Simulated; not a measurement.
System: KNdO$_{2}$, space group R-3m (No. 166), 4 atoms in the cell, NaFeO2 type.

```xyz
4
Lattice="1.7890 1.0329 6.1432 -1.7890 1.0329 6.1432 0.0000 -2.0658 6.1432" Properties=species:S:1:pos:R:3 pbc="T T T"
K     0.0000    0.0000    9.2149
Nd    0.0000    0.0000    0.0000
O     0.0000    0.0000    4.9790
O     0.0000    0.0000   13.4507
```

Computed with an electronic-structure code: DFT PBEsol, scalar-relativistic, plane waves, PAW, spin-polarised, 10×10×10 k mesh, 420 eV cutoff.

How will the Nd f shell be filled?

Counting eigenvalues over 0.6 as filled, Nd has 3 filled f states (f³), 3 up and 0 down; the eigenvalues sum to 3.4. The small eigenvalues come from mixing with neighbours' orbitals.

The run may have settled in a state above the lowest, so this need not be the ground state. The structure was built from a prototype or by substitution, so it need not be a known phase. Spin-orbit coupling is left out, which matters for Nd.

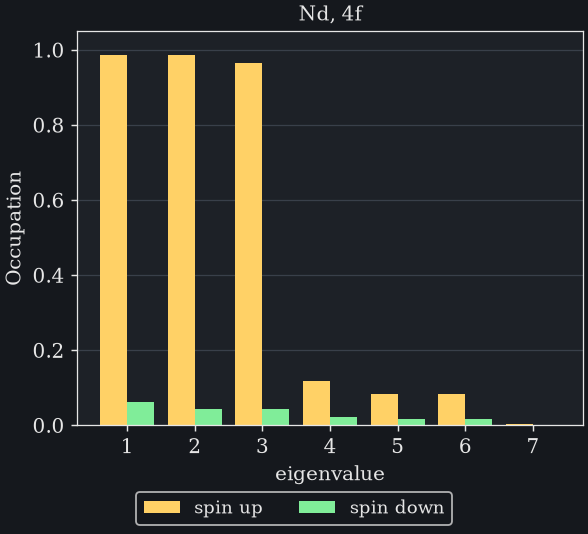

Eigenvalues of the local occupation matrix of the f shell (Löwdin-orthogonalised atomic projectors).

Run time: the run behind this (4 atoms in its input, 3 SCF iterations) took 47 s (wall time) on 4 threads (processor not recorded). The command was `dft run input.yaml --threads 4 --pin off --max-ram 4096MiB --backend cpu --events-out ev --progress --plain --runs-dir out`. The program was a development build.
